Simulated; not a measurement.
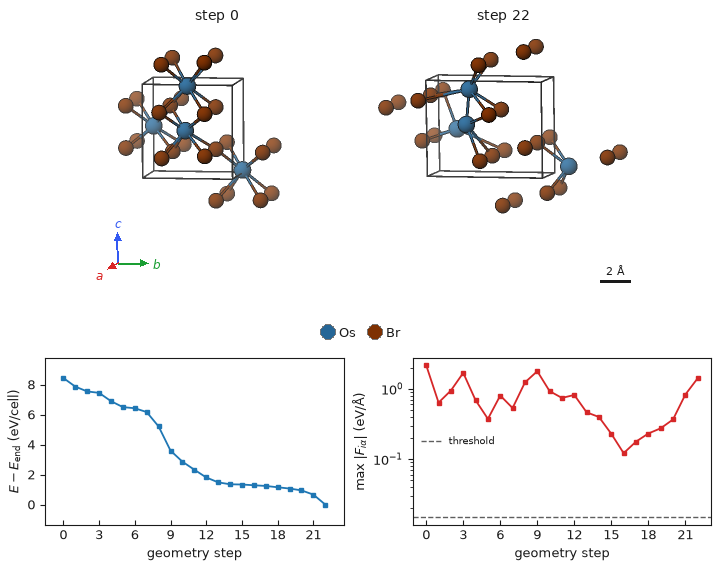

First and last geometry of a relaxation of solid OsBr (built on the caesium chloride_221 type) (coarse preliminary run), with the history of the run. Style: ball-and-stick. Shown: the cell of the calculation, reduced to other axes, slightly off an axis. Lengths and directions refer to the drawn axes.

Level of theory: DFT PBE, scalar-relativistic, plane waves, PAW.

Input
```yaml
crystal:
  lattice:
    - [3.1533769479, 0.0284254869, -0.0220442097]
    - [0.0568509739, 6.4386809779, -0.0860500278]
    - [-0.0440884193, -0.0860500278, 6.2912341168]
  atoms:
    - { symbol: Os, position: [0.0191757981, 1.0247666478, 0.0104164608] }
    - { symbol: Os, position: [-0.0160062909, -0.0135128445, 0.4996361313] }
    - { symbol: Os, position: [0.0448375797, 0.4842134893, -0.0081098227] }
    - { symbol: Os, position: [-0.0227213432, 0.5095742745, 0.5263967021] }
    - { symbol: Br, position: [0.500103323, 0.2785774681, 0.2458934799] }
    - { symbol: Br, position: [0.4907506211, 0.2491883754, 0.7264368154] }
    - { symbol: Br, position: [0.4851182329, 0.7280087068, 0.247560161] }
    - { symbol: Br, position: [0.4987420792, 0.7391838826, 0.7517700722] }
basis:
  ecutwfc: 420
kpoints:
  mp_grid: { grid: [8, 4, 4] }
hamiltonian:
  xc: pbe
scf:
  occupations: { method: gaussian, width: 0.1 }
output:
  forces: true
  stress: true
  eigenvalues: true
relax:
  adjacent_minimum: "off"
  f_tol: 0.015
  max_steps: 120
  cell: { stress_tol: 0.15 }
```

Command:
```bash
dft run input.yaml --threads 1 --pin off --max-ram 2560MiB --backend cpu --events-out ev --progress --plain --runs-dir out
```

Question: Read the history and describe the run.

Answer: The run was cut off at its time limit before the relaxation converged, so the last structure is only a point on the way. The energy falls by 8.434 eV per cell of the calculation in 22 geometry steps. Largest force component: 2.2 eV/Å at the start, 1.4 eV/Å at the end. The pressure goes from 10.36 to −0.28 GPa. The atom that moves furthest relative to the cell is Br8 (2.16 Å along [0 −3 1]). By element the largest moves are Br 2.16 Å, Os 1.40 Å. The volume changes by +29.3 %, with a 3.154 → 3.123 Å (−1.0 %), b 6.292 → 8.004 Å (+27.2 %), c 6.440 → 6.637 Å (+3.1 %), α 88.4° → 89.0°, β 89.0° → 85.2°, γ 89.2° → 92.5°. Some distances before and after: Os3–Br7 2.619 → 5.685 Å, Os4–Br5 2.730 → 5.572 Å, Br6–Br8 3.156 → 5.849 Å, Os2–Br5 2.899 → 5.528 Å. New bonds form: Os1–Os2 (3.22 → 2.31 Å), Os1–Os3 (2.97 → 2.42 Å), Os2–Os4 (3.08 → 2.40 Å), Os3–Os4 (2.94 → 2.42 Å). Bonds break: Os1–Br6 (2.79 → 3.69 Å), Os1–Br7 (2.83 → 5.35 Å), Os1–Br7 (3.01 → 4.63 Å), Os2–Br5 (2.90 → 5.53 Å). Among the angles between lasting bonds that change: Br5–Os3–Br8 173.1° → 90.6°, Br5–Os1–Br8 179.1° → 105.1°, Br6–Os4–Br7 168.1° → 94.8°. The space group stays P1 (No. 1). The run took 15 min on 1 thread of Intel(R) Xeon(R) 6975P-C (Granite Rapids), with other jobs on the host, peak memory 0.71 GiB.
